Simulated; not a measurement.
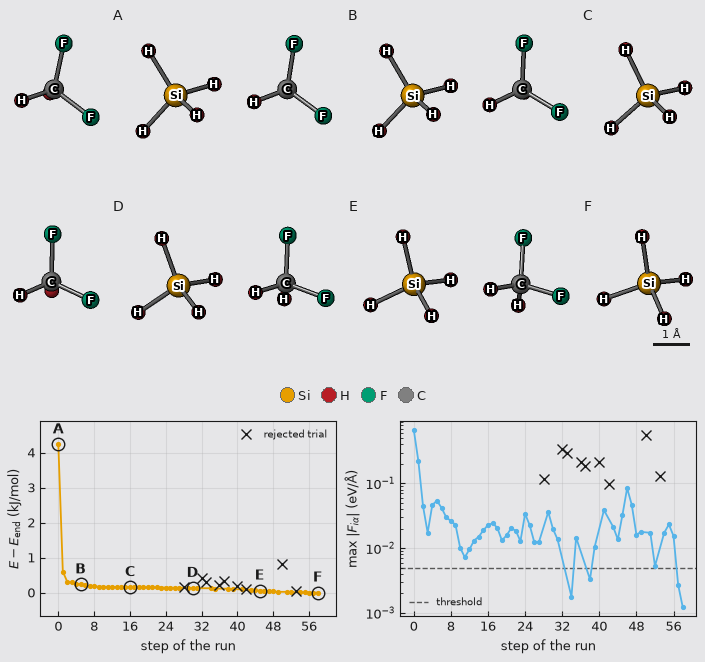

Frames of a relaxation of CH6F2Si, marked on the history of the run. A ball-and-stick model, seen at a tilt.

Method: RKS PBE0-D4/def2-TZVP.

Input file:
```yaml
crystal:
  periodic: [false, false, false]
  atoms:
    - {symbol: Si, position_ang: [0.127690, 0.040932, -1.858051]}
    - {symbol: H, position_ang: [-0.122307, 0.537382, -3.255822]}
    - {symbol: H, position_ang: [1.381856, -0.782556, -1.841899]}
    - {symbol: H, position_ang: [-1.043535, -0.798352, -1.427992]}
    - {symbol: H, position_ang: [0.268757, 1.217568, -0.936142]}
    - {symbol: F, position_ang: [0.512283, -0.930530, 1.111983]}
    - {symbol: C, position_ang: [-0.179260, -0.052958, 1.897491]}
    - {symbol: F, position_ang: [0.467544, 1.141630, 1.909072]}
    - {symbol: H, position_ang: [-1.198069, 0.086943, 1.466636]}
    - {symbol: H, position_ang: [-0.215160, -0.460059, 2.934726]}
basis:
  gaussian: {orbitals: def2-TZVP}
hamiltonian: {xc: pbe0, dispersion: d4}
relax: {f_tol: 0.005, max_steps: 200}
```

Command:
```bash
dft run in.yaml --threads 4 --pin off --events-out ev --progress --plain --max-ram 9574MiB
```

What happens along the run?

Answer. The largest move after the best rigid fit is that of H5, 0.76 Å. Largest moves by element: H 0.76 Å, F 0.70 Å, C 0.15 Å, Si 0.13 Å. Among the contacts that change: C7–H10 1.115 → 1.093 Å, Si1–H2 1.504 → 1.486 Å, Si1–H3 1.500 → 1.484 Å, F6–C7 1.366 → 1.354 Å. After 49 accepted moves (58 points after the start) the energy has fallen by 4.23 kJ/mol. Largest force component: 0.68 eV/Å at the start, 0.0012 eV/Å at the end. The line search rejected the trial steps at points 28, 32, 33, 36, 37, 40, 42, 50 and more of the run, counted from 0. The forces were under the threshold at step 34 (counted from 0), but the run went on from there. Cost: 68 s on 4 threads of INTEL XEON PLATINUM 8581C @ 2.10GHz, with other jobs on the host. From step 0 to 5: F8 moves most (0.16 Å), energy −4.00 kJ/mol. From step 5 to 16: F8 moves most (0.15 Å), energy −0.08 kJ/mol. From step 16 to 30: H and F atoms move most (0.22 Å), energy −0.02 kJ/mol. From step 30 to 45: F and H atoms move most (0.26 Å), energy −0.07 kJ/mol. From step 45 to 58: F8 moves most (0.23 Å), energy −0.06 kJ/mol.

```json
{"step": "0", "E − E(0), kJ/mol": "0.00", "largest force component, eV/Å": "0.6767", "note": ""}
{"step": "1", "E − E(0), kJ/mol": "-3.63", "largest force component, eV/Å": "0.2206", "note": ""}
{"step": "2", "E − E(0), kJ/mol": "-3.92", "largest force component, eV/Å": "0.0446", "note": ""}
{"step": "3", "E − E(0), kJ/mol": "-3.94", "largest force component, eV/Å": "0.0173", "note": ""}
{"step": "4", "E − E(0), kJ/mol": "-3.98", "largest force component, eV/Å": "0.0465", "note": ""}
{"step": "5", "E − E(0), kJ/mol": "-4.00", "largest force component, eV/Å": "0.0541", "note": ""}
{"step": "6", "E − E(0), kJ/mol": "-4.02", "largest force component, eV/Å": "0.0419", "note": ""}
{"step": "7", "E − E(0), kJ/mol": "-4.05", "largest force component, eV/Å": "0.0300", "note": ""}
{"step": "8", "E − E(0), kJ/mol": "-4.05", "largest force component, eV/Å": "0.0263", "note": ""}
{"step": "9", "E − E(0), kJ/mol": "-4.06", "largest force component, eV/Å": "0.0230", "note": ""}
{"step": "10", "E − E(0), kJ/mol": "-4.06", "largest force component, eV/Å": "0.0102", "note": ""}
{"step": "13", "E − E(0), kJ/mol": "-4.07", "largest force component, eV/Å": "0.0131", "note": ""}
{"step": "15", "E − E(0), kJ/mol": "-4.07", "largest force component, eV/Å": "0.0188", "note": ""}
{"step": "18", "E − E(0), kJ/mol": "-4.08", "largest force component, eV/Å": "0.0208", "note": ""}
{"step": "20", "E − E(0), kJ/mol": "-4.08", "largest force component, eV/Å": "0.0157", "note": ""}
{"step": "23", "E − E(0), kJ/mol": "-4.09", "largest force component, eV/Å": "0.0128", "note": ""}
{"step": "25", "E − E(0), kJ/mol": "-4.09", "largest force component, eV/Å": "0.0226", "note": ""}
{"step": "28", "E − E(0), kJ/mol": "-4.06", "largest force component, eV/Å": "0.1170", "note": "rejected"}
{"step": "30", "E − E(0), kJ/mol": "-4.10", "largest force component, eV/Å": "0.0199", "note": ""}
{"step": "33", "E − E(0), kJ/mol": "-3.92", "largest force component, eV/Å": "0.2931", "note": "rejected"}
{"step": "35", "E − E(0), kJ/mol": "-4.12", "largest force component, eV/Å": "0.0146", "note": ""}
{"step": "38", "E − E(0), kJ/mol": "-4.12", "largest force component, eV/Å": "0.0033", "note": ""}
{"step": "40", "E − E(0), kJ/mol": "-4.04", "largest force component, eV/Å": "0.2117", "note": "rejected"}
{"step": "43", "E − E(0), kJ/mol": "-4.15", "largest force component, eV/Å": "0.0213", "note": ""}
{"step": "45", "E − E(0), kJ/mol": "-4.17", "largest force component, eV/Å": "0.0329", "note": ""}
{"step": "48", "E − E(0), kJ/mol": "-4.19", "largest force component, eV/Å": "0.0162", "note": ""}
{"step": "50", "E − E(0), kJ/mol": "-3.42", "largest force component, eV/Å": "0.5613", "note": "rejected"}
{"step": "53", "E − E(0), kJ/mol": "-4.18", "largest force component, eV/Å": "0.1306", "note": "rejected"}
{"step": "55", "E − E(0), kJ/mol": "-4.23", "largest force component, eV/Å": "0.0232", "note": ""}
{"step": "58", "E − E(0), kJ/mol": "-4.23", "largest force component, eV/Å": "0.0012", "note": ""}
```

Limits of the set-up: the start holds two separate molecules, 2.9 Å apart at their closest, whose relative position is a soft coordinate.

Hardware used: 4 threads of Intel Xeon Platinum 8581C. The machine was shared with other jobs. The program was a development build.
